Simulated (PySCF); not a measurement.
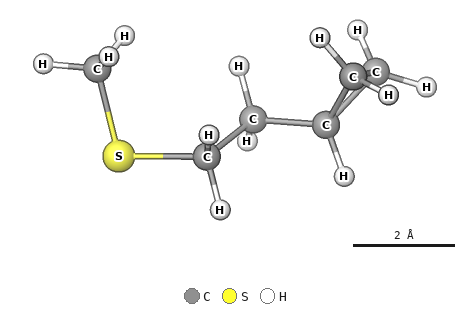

*The input geometry (ball-and-stick view, seen on its broad side).*

Bond lengths as drawn: C–C 1.50 to 1.52 Å, C–H 1.08 to 1.09 Å and C–S 1.82 Å.

# Run report: C₆H₁₂S, spin–spin coupling calculation

The run: spin–spin coupling calculation of C₆H₁₂S. Method and program: HSE06/6-31G indirect spin-spin coupling, non-relativistic, gas phase (PySCF 2.14.0).

The geometry comes from this level: GFN2-xTB. It belongs to a series of runs on one base structure; here: HSE06/6-31G; aux def2-qzvpp-jkfit.

Input file:
```
{"job": {"kind": "j", "xc": "HSE06", "basis": "6-31G", "scf": {"aux": "def2-qzvpp-jkfit"}}, "charge": 0, "multiplicity": 1}
C      3.052184    -0.458862     0.396519
S      2.522306     0.155134    -1.227644
C      0.853750     0.760352    -0.814279
C     -0.143316    -0.363264    -0.564762
C     -1.526138     0.188161    -0.309225
C     -2.510648    -0.609289     0.491125
C     -1.905988     0.633331     1.070731
H      2.462191    -1.325497     0.679925
H      2.953010     0.334991     1.131688
H      4.094015    -0.743257     0.295801
H      0.552515     1.354626    -1.676668
H      0.940782     1.415685     0.053281
H      0.171970    -0.951453     0.299341
H     -0.159504    -1.023977    -1.435589
H     -1.920544     0.767039    -1.135877
H     -3.549354    -0.590506     0.199678
H     -2.189310    -1.561196     0.885801
H     -1.178325     0.520064     1.860347
H     -2.529399     1.507170     1.180614
```

The first line tells a small driver script what to run in PySCF; the rest is the geometry in Å.

Run as:
```bash
OMP_NUM_THREADS=1 python <driver script> task.json out
```

What the program printed:
```
final grid: 143464 points
cycle   1  E = -633.4789684316  dE =  7.616e-01  |g| = 3.768e-01  |ddm| = 3.947e+00
cycle   2  E = -633.4775481418  dE =  1.420e-03  |g| = 3.966e-01  |ddm| = 9.658e-01
cycle   3  E = -633.5213258163  dE = -4.378e-02  |g| = 3.279e-02  |ddm| = 5.081e-01
cycle   4  E = -633.5215801898  dE = -2.544e-04  |g| = 1.775e-02  |ddm| = 9.943e-02
cycle   5  E = -633.5216811244  dE = -1.009e-04  |g| = 3.200e-03  |ddm| = 3.109e-02
cycle   6  E = -633.5216836819  dE = -2.558e-06  |g| = 9.954e-04  |ddm| = 4.948e-03
cycle   7  E = -633.5216839600  dE = -2.781e-07  |g| = 1.753e-04  |ddm| = 1.630e-03
cycle   8  E = -633.5216839686  dE = -8.603e-09  |g| = 5.254e-05  |ddm| = 2.955e-04
cycle   9  E = -633.5216839694  dE = -7.753e-10  |g| = 8.458e-06  |ddm| = 7.384e-05
converged SCF energy = -633.5216839694

Indirect spin-spin couplings (Hz)
  i      j    bonds     total        FC       PSO       DSO        SD
  0 C    1 S    1    -10.738   -12.090     1.318     0.034         -
  0 C    2 C    2     -0.675    -0.684    -0.003     0.011         -
  0 C    3 C    3      0.511     0.518    -0.028     0.021         -
  0 C    4 C    4     -0.151    -0.142     0.014    -0.023         -
  0 C    7 H    1    149.729   148.070     0.839     0.819         -
  0 C    8 H    1    149.432   147.773     0.844     0.815         -
  0 C    9 H    1    149.679   148.068     0.835     0.776         -
  0 C   10 H    3      7.907     8.227     0.133    -0.453         -
  0 C   11 H    3      3.716     3.538     0.029     0.149         -
  0 C   12 H    4      0.208    -0.006    -0.112     0.327         -
  0 C   13 H    4     -0.156    -0.108     0.052    -0.101         -
  1 S    2 C    1     -9.352   -10.409     1.014     0.044         -
  1 S    3 C    2      0.810     1.024    -0.220     0.005         -
  1 S    4 C    3      0.712     0.839    -0.116    -0.011         -
  1 S    7 H    2      0.396     0.261     0.180    -0.045         -
  1 S    8 H    2      0.226     0.039     0.232    -0.045         -
  1 S    9 H    2      5.372     4.908     0.503    -0.040         -
  1 S   10 H    2      5.536     5.227     0.323    -0.014         -
  1 S   11 H    2     -0.197    -0.230     0.057    -0.023         -
  1 S   12 H    3      0.506     0.513    -0.018     0.011         -
  1 S   13 H    3      0.423     0.473    -0.074     0.023         -
  1 S   14 H    4     -0.218    -0.134    -0.038    -0.046         -
  2 C    3 C    1     44.360    44.599    -0.491     0.252         -
  2 C    4 C    2     -1.187    -1.166    -0.083     0.062         -
  2 C    5 C    3      6.145     6.215    -0.020    -0.051         -
  2 C    6 C    3      1.333     1.331    -0.012     0.014         -
  2 C    7 H    3      1.041     0.987     0.009     0.045         -
  2 C    8 H    3      2.817     2.678    -0.009     0.148         -
  2 C    9 H    3      8.957     9.291     0.097    -0.431         -
  2 C   10 H    1    154.724   153.035     0.589     1.099         -
  2 C   11 H    1    155.286   153.580     0.577     1.128         -
  2 C   12 H    2     -5.990    -6.075     0.043     0.042         -
  2 C   13 H    2     -5.655    -5.739     0.068     0.017         -
  2 C   14 H    3      2.098     1.923     0.050     0.124         -
  2 C   15 H    4      0.688     0.801     0.144    -0.258         -
  2 C   16 H    4     -0.791    -0.727     0.106    -0.170         -
  2 C   17 H    4     -0.200    -0.302    -0.017     0.118         -
  3 C    4 C    1     53.921    54.132    -0.475     0.264         -
  3 C    5 C    2     -1.140    -1.023    -0.119     0.001         -
  3 C    6 C    2     -2.120    -2.008    -0.115     0.003         -
  3 C    7 H    4      0.476     0.277    -0.092     0.291         -
  3 C    8 H    4      0.456     0.459    -0.005     0.002         -
  3 C    9 H    4     -0.457    -0.267     0.059    -0.249         -
  3 C   10 H    2     -4.303    -4.344     0.060    -0.019         -
  3 C   11 H    2     -2.697    -2.748     0.059    -0.008         -
  3 C   12 H    1    149.505   147.505     0.827     1.174         -
  3 C   13 H    1    153.793   151.926     0.772     1.095         -
  3 C   14 H    2     -1.364    -1.398     0.120    -0.086         -
  3 C   15 H    3      2.599     2.818     0.138    -0.357         -
  3 C   16 H    3      5.193     5.089    -0.020     0.124         -
  3 C   17 H    3      5.214     5.130    -0.043     0.126         -
  3 C   18 H    3      2.227     2.448     0.144    -0.365         -
  4 C    5 C    1     21.178    21.608    -0.656     0.225         -
  4 C    6 C    1     20.987    21.405    -0.647     0.229         -
  4 C   10 H    3      2.995     2.849    -0.037     0.183         -
  4 C   11 H    3      1.488     1.388    -0.061     0.161         -
  4 C   12 H    2     -6.446    -6.525     0.036     0.043         -
  4 C   13 H    2     -5.752    -5.846     0.073     0.021         -
  4 C   14 H    1    167.921   165.957     0.775     1.189         -
  4 C   15 H    2     -3.603    -3.516     0.168    -0.256         -
  4 C   16 H    2     -3.622    -3.568     0.177    -0.231         -
  4 C   17 H    2     -3.498    -3.451     0.171    -0.218         -
  4 C   18 H    2     -3.566    -3.487     0.170    -0.249         -
  5 C    6 C    1     19.975    20.213    -0.432     0.194         -
  5 C   10 H    4     -0.425    -0.292     0.103    -0.236         -
  5 C   11 H    4     -0.350    -0.265     0.099    -0.184         -
  5 C   12 H    3      2.405     2.279     0.000     0.126         -
  5 C   13 H    3      0.927     1.001     0.024    -0.097         -
  5 C   14 H    2     -3.270    -3.194     0.186    -0.262         -
  5 C   15 H    1    168.854   167.062     0.900     0.893         -
  5 C   16 H    1    169.313   167.506     0.876     0.930         -
  5 C   17 H    2     -3.918    -3.838     0.221    -0.302         -
  5 C   18 H    2     -4.063    -3.986     0.259    -0.336         -
  6 C   12 H    3      2.537     2.409     0.007     0.120         -
  6 C   13 H    3      8.387     8.656     0.142    -0.411         -
  6 C   14 H    2     -2.827    -2.761     0.186    -0.252         -
  6 C   15 H    2     -4.024    -3.948     0.261    -0.336         -
  6 C   16 H    2     -3.875    -3.784     0.218    -0.309         -
  6 C   17 H    1    167.768   165.920     0.890     0.959         -
  6 C   18 H    1    168.502   166.695     0.896     0.910         -
  7 H    8 H    2    -14.922   -13.549     0.972    -2.344         -
  7 H    9 H    2    -19.306   -17.930     0.995    -2.371         -
  7 H   10 H    4     -1.949    -0.832     0.485    -1.601         -
  7 H   11 H    4     -0.183    -0.039    -0.031    -0.113         -
  7 H   12 H    5      1.518    -0.321    -1.148     2.987         -
  7 H   13 H    5      0.348     0.077    -0.145     0.416         -
  7 H   14 H    6     -0.334     0.048     0.337    -0.719         -
  7 H   15 H    7     -0.236     0.011     0.238    -0.485         -
  7 H   16 H    7      0.395     0.001    -0.179     0.572         -
  7 H   17 H    7      0.454     0.005    -0.262     0.711         -
  7 H   18 H    7     -0.278    -0.002     0.228    -0.503         -
  8 H    9 H    2    -19.711   -18.295     1.001    -2.417         -
  8 H   10 H    4     -1.280    -0.436     0.370    -1.214         -
  8 H   11 H    4      1.372     0.106    -0.745     2.011         -
  8 H   12 H    5      0.435     0.028    -0.343     0.751         -
  8 H   13 H    5     -0.685    -0.018     0.360    -1.027         -
  8 H   14 H    6     -0.384    -0.010     0.284    -0.658         -
  8 H   15 H    7     -0.349    -0.002     0.281    -0.628         -
  8 H   17 H    7      0.550     0.006    -0.332     0.875         -
  9 H   10 H    4     -0.641     0.723     0.521    -1.885         -
  9 H   11 H    4     -1.508    -0.584     0.338    -1.262         -
  9 H   12 H    5     -0.586    -0.102     0.161    -0.645         -
  9 H   13 H    5     -0.595     0.114     0.271    -0.979         -
  9 H   14 H    6     -0.471     0.152     0.356    -0.978         -
  9 H   15 H    7     -0.461     0.002     0.296    -0.760         -
  9 H   16 H    7     -0.281    -0.014     0.155    -0.422         -
  9 H   17 H    7     -0.257    -0.004     0.120    -0.373         -
  9 H   18 H    7     -0.468    -0.000     0.279    -0.747         -
 10 H   11 H    2    -19.145   -18.346     0.791    -1.590         -
 10 H   12 H    3     12.140    13.679     0.912    -2.452         -
 10 H   13 H    3      3.931     3.922     0.057    -0.048         -
 10 H   14 H    4      0.636    -0.272    -0.654     1.561         -
 10 H   15 H    5     -0.460    -0.051     0.384    -0.794         -
 10 H   16 H    5     -0.529     0.038     0.493    -1.061         -
 10 H   17 H    5     -0.350     0.056     0.278    -0.684         -
 10 H   18 H    5     -0.191     0.015     0.143    -0.349         -
 11 H   12 H    3      4.496     4.427    -0.084     0.153         -
 11 H   13 H    3     11.241    12.759     0.963    -2.481         -
 11 H   14 H    4     -0.368    -0.178     0.094    -0.284         -
 11 H   15 H    5     -0.457     0.088     0.498    -1.043         -
 11 H   16 H    5     -0.298     0.022     0.316    -0.637         -
 11 H   17 H    5      0.912     0.028    -0.646     1.530         -
 11 H   18 H    5      0.153     0.086    -0.081     0.149         -
 12 H   13 H    2    -18.844   -18.153     0.754    -1.445         -
 12 H   14 H    3      9.284    10.854     0.996    -2.567         -
 12 H   15 H    4     -1.202    -0.337     0.591    -1.456         -
 12 H   16 H    4      0.530    -0.453    -0.758     1.741         -
 12 H   17 H    4      0.499    -0.459    -0.757     1.715         -
 12 H   18 H    4     -1.243    -0.362     0.603    -1.485         -
 13 H   14 H    3      3.026     3.165     0.058    -0.197         -
 13 H   15 H    4     -0.791    -0.228     0.329    -0.891         -
 13 H   16 H    4     -0.415    -0.400    -0.060     0.045         -
 13 H   17 H    4     -1.605    -0.790     0.608    -1.423         -
 14 H   15 H    3      8.501     8.628     0.046    -0.174         -
 14 H   16 H    3      3.243     4.876     1.014    -2.647         -
 14 H   17 H    3      3.292     4.910     1.001    -2.618         -
 14 H   18 H    3      8.252     8.366     0.034    -0.149         -
 15 H   16 H    2    -12.889   -11.292     1.197    -2.795         -
 15 H   17 H    3      3.995     5.696     0.997    -2.699         -
 15 H   18 H    3      9.355     9.628     0.142    -0.415         -
 16 H   17 H    3      9.587     9.761     0.041    -0.215         -
 16 H   18 H    3      4.008     5.719     1.004    -2.716         -
 17 H   18 H    2    -12.848   -11.299     1.165    -2.713         -
```

Results in brief:

| quantity | value |
| --- | --- |
| outcome | converged |
| total energy | −633.521684 hartree |
| HOMO | −5.71 eV |
| LUMO | 1.51 eV |
| dipole moment | 2.05 D |
| hardware | 1 CPU thread, shared host |
| wall time | 14 s |
| peak memory | 0.63 GiB |

Settings chosen away from the usual ones: HSE06/6-31G; aux def2-qzvpp-jkfit.

Hardware: one thread of AMD EPYC 9R45. The machine was shared with other jobs.
